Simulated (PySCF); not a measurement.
## Run report: Ir⁺, atomic calculation

System: Ir⁺, configuration 1s2 2s2 2p6 3s2 3p6 3d10 4s2 4p6 4d10 4f14 5s2 5p6 5d8, multiplicity 3.
Method: unrestricted M06-L, ANO-RCC-VTZP, spin-free X2C-1e, Gaussian nucleus (PySCF).

**The input**
```python
from pyscf import gto, scf, dft, mp, cc
import basis_set_exchange as bse
mol = gto.M(atom="Ir 0 0 0", charge=1, spin=2, symmetry="D2h",
            basis=gto.basis.parse(bse.get_basis("ANO-RCC-VTZP", elements=["Ir"], fmt="nwchem")),
            nucmod="G")
mf = dft.UKS(mol, xc="M06L").sfx2c1e()
mf.irrep_nelec = {'Ag': (11, 9), 'B1g': (3, 3), 'B2g': (3, 3), 'B3g': (3, 3), 'Au': (1, 1), 'B1u': (6, 6), 'B2u': (6, 6), 'B3u': (6, 6)}
mf.kernel()
```

The script is an equivalent of what the driver set up; the driver started from orbitals of its own, so the log can be shorter than this script's would be, and it computed the properties (radii, ⟨L²⟩, response) afterwards. It held the occupations shell by shell, which the script's counts by irreducible representation don't always enforce.

**Output (extracts)**
```
damping factor = 0
level_shift factor = 0
DIIS = <class 'pyscf.scf.diis.CDIIS'>
diis_start_cycle = 1
diis_space = 10
diis_damp = 0
SCF conv_tol = 1e-09
SCF conv_tol_grad = None
number electrons alpha = 39  beta = 37
XC functionals = M06L
    Y. Zhao and D. G. Truhlar.,  J. Chem. Phys. 125, 194101 (2006)
    Y. Zhao and D. G. Truhlar.,  J. Chem. Phys. 125, 194101 (2006)
    Y. Zhao and D. G. Truhlar.,  Theor. Chem. Acc. 120, 215 (2008)
cycle= 1 E= -17828.0069675598  delta_E= -0.0114  |g|= 0.173  |ddm|= 0.0991
cycle= 2 E= -17828.0054348265  delta_E= 0.00153  |g|= 0.196  |ddm|= 0.0623
cycle= 3 E= -17828.0093878396  delta_E= -0.00395  |g|= 0.0182  |ddm|= 0.0484
cycle= 4 E= -17828.0094659103  delta_E= -7.81e-05  |g|= 0.000581  |ddm|= 0.00915
cycle= 5 E= -17828.0094660547  delta_E= -1.44e-07  |g|= 5.33e-05  |ddm|= 0.000519
cycle= 6 E= -17828.0094660556  delta_E= -9.9e-10  |g|= 3.51e-06  |ddm|= 4.75e-05
converged SCF energy = -17828.0094660556  <S^2> = 2.0043471  2S+1 = 3.0028967
```

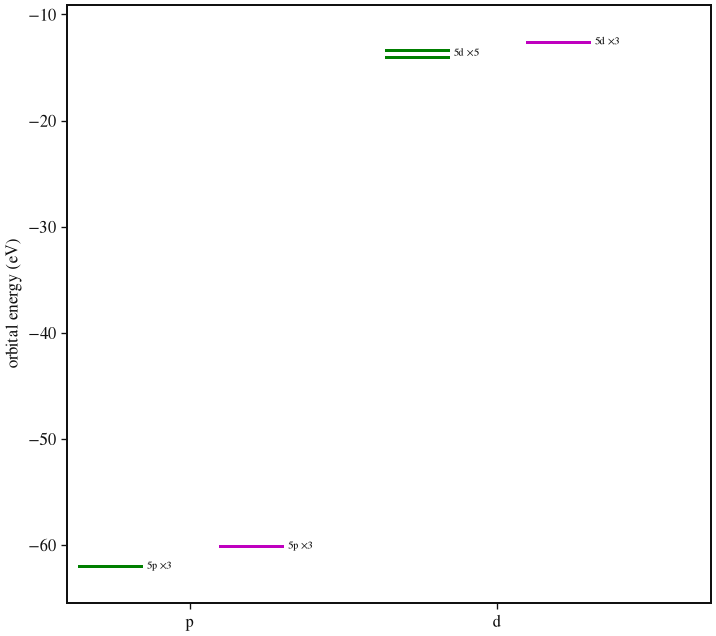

*Orbital energies of the mean field, from the top down to −62.0 eV, by angular momentum, α spin at the left of each column and β at the right; ×n counts the orbitals under one label.*

The highest filled orbital is 5d β at −12.6 eV, the lowest empty one s β at −12.0 eV.

**Summary**

```
      quantity                      value
       outcome                  converged
  total energy        −17828.0095 hartree
          ⟨S²⟩                      2.004
          ⟨L²⟩                      12.03
SCF iterations                          6
      hardware  1 CPU thread, shared host
      CPU time    4.6 s (integrals apart)
```

**Remarks**

This is not the ground configuration of the species.
